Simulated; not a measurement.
# Band structure of ScI₃ monolayer

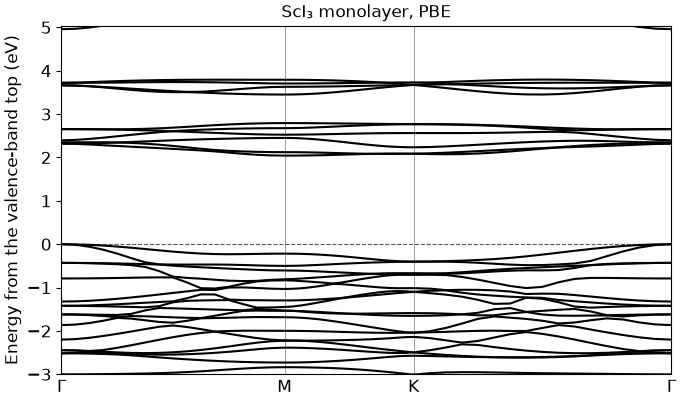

ScI₃ monolayer, a = 7.146 Å in the plane. The plot shows bands computed with PBE (a plane-wave cutoff of 420 eV and 6 × 6 × 1 k-points). Zero is the top of the valence band.

On the lines shown, the highest filled state is at Γ, the lowest empty one at M. The gap between them is 2.04 eV and indirect; the smallest vertical gap is 2.26 eV, at M. Gaps from PBE tend to fall short of measured ones, often by a third or more. Spin–orbit coupling is left out.

| point | highest filled (eV) | lowest empty (eV) | difference (eV) |
| --- | --- | --- | --- |
| Γ | 0.00 | 2.32 | 2.32 |
| M | −0.22 | 2.04 | 2.26 |
| K | −0.40 | 2.09 | 2.49 |

Measured cost: 37 s on 4 threads of Intel Xeon Platinum 8375C at 2.90GHz (Ice Lake), shared host (SCF, bands and DOS, PBE-D3(BJ), ScI3, 8 atoms, k-mesh 6×6×1, cutoff 420 eV).
